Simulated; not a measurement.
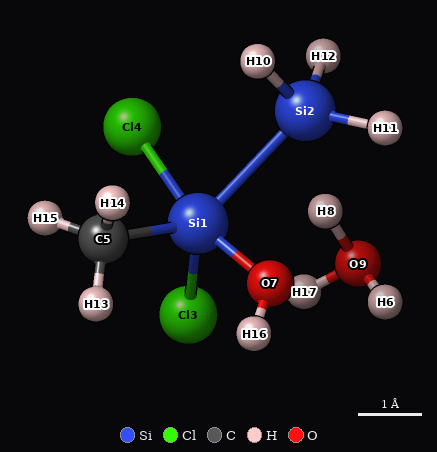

This is the input geometry for a constrained relaxation of CH10Cl2O2Si2. Style: ball-and-stick. Shown at a tilt.

The reaction that was planned forms Si1–O7, H6–O9, Si2–H8 and breaks Si1–Si2, H6–O7, H8–O9 (atoms numbered from 1 in input order).

The calculation used RKS PBE0-D4/def2-SVP.

Input file:
```yaml
crystal:
  periodic: [false, false, false]
  atoms:
    - {symbol: Si, position_ang: [-0.410400, 0.473100, 0.158600]}
    - {symbol: Si, position_ang: [1.947400, -0.028800, -0.464700]}
    - {symbol: Cl, position_ang: [-2.206800, -0.055900, -1.066000]}
    - {symbol: Cl, position_ang: [-0.071100, 2.269600, -1.178700]}
    - {symbol: C, position_ang: [-0.988600, 1.540900, 1.638600]}
    - {symbol: H, position_ang: [-0.297700, -2.646400, -1.177700]}
    - {symbol: O, position_ang: [-0.379100, -1.061200, 0.880800]}
    - {symbol: H, position_ang: [0.451300, -1.075300, -1.204400]}
    - {symbol: O, position_ang: [-0.200600, -1.914600, -1.804800]}
    - {symbol: H, position_ang: [2.524800, 0.966200, 0.437500]}
    - {symbol: H, position_ang: [2.562200, -1.298700, -0.028700]}
    - {symbol: H, position_ang: [2.441700, 0.271300, -1.808400]}
    - {symbol: H, position_ang: [-1.801200, 1.066900, 2.186700]}
    - {symbol: H, position_ang: [-0.159800, 1.661300, 2.331300]}
    - {symbol: H, position_ang: [-1.313000, 2.533200, 1.342800]}
    - {symbol: H, position_ang: [-1.014000, -1.302200, 1.557100]}
    - {symbol: H, position_ang: [-1.084900, -1.399400, -1.800100]}
basis:
  gaussian: {orbitals: def2-SVP}
hamiltonian: {xc: pbe0, dispersion: d4}
relax: {f_tol: 0.04, max_steps: 150, escape_saddle: false, constraints: [{distance: [0, 6]}, {distance: [5, 8]}, {distance: [1, 7]}, {distance: [0, 1]}, {distance: [5, 6]}, {distance: [7, 8]}]}
```

Run as
```bash
dft run in.yaml --threads 4 --pin off --events-out ev --progress --plain --max-ram 66560MiB --backend cuda --devices 0, --max-vram 37GiB
```

Question: Predict the outcome.

Answer: Over 7 accepted moves (8 points after the start) the energy falls by 5.52 kcal/mol. The largest force component left free by the constraints goes from 0.64 to 0.035 eV/Å. The line search rejected the trial step at point 6 of the run, counted from 0. H10 moves most after the best rigid fit: 0.53 Å. By element the largest moves are H 0.53 Å, Cl 0.16 Å, Si 0.07 Å, C 0.07 Å, O 0.06 Å. Some distances before and after: Cl3–H17 1.898 → 2.036 Å, Si1–Cl3 2.238 → 2.183 Å, Si1–Cl4 2.265 → 2.217 Å, Si2–H10 1.462 → 1.499 Å. Among the angles between lasting bonds that change: Si1–Si2–H10 94.7° → 79.9°, Si1–O7–H16 121.0° → 113.5°, Cl3–Si1–O7 91.9° → 96.9°.

The structure at the end:

```xyz
17

Si   -0.4536    0.4521    0.1182
Si    1.9015   -0.0817   -0.4886
Cl   -2.2469   -0.0052   -1.0396
Cl    0.0720    2.2056   -1.1328
C    -0.9510    1.5216    1.5812
H    -0.2516   -2.6050   -1.1687
O    -0.3334   -1.0440    0.9082
H     0.3748   -1.0264   -1.2994
O    -0.2175   -1.9318   -1.8644
H     2.1282    0.7633    0.7280
H     2.5146   -1.4174   -0.1771
H     2.5738    0.5222   -1.6706
H    -1.5548    0.9648    2.3161
H    -0.0441    1.8859    2.0903
H    -1.5118    2.4013    1.2390
H    -0.8832   -1.1075    1.6990
H    -1.1169   -1.4979   -1.8387
```

The end point in the same view:

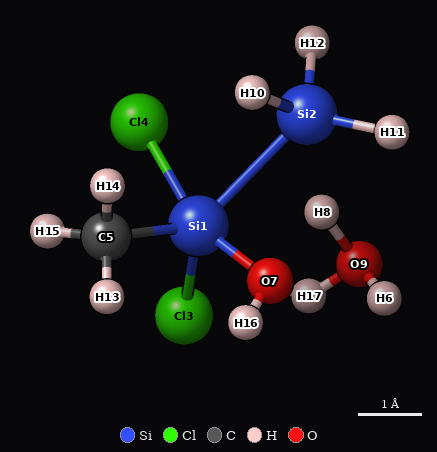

Run time: the PBE0-D4/def2-SVP run behind this (17 atoms in its input) took 14 s on one NVIDIA H100 GPU, with 4 threads of AMD EPYC 7R13. The host and GPU were shared with other jobs. The program was a development build.
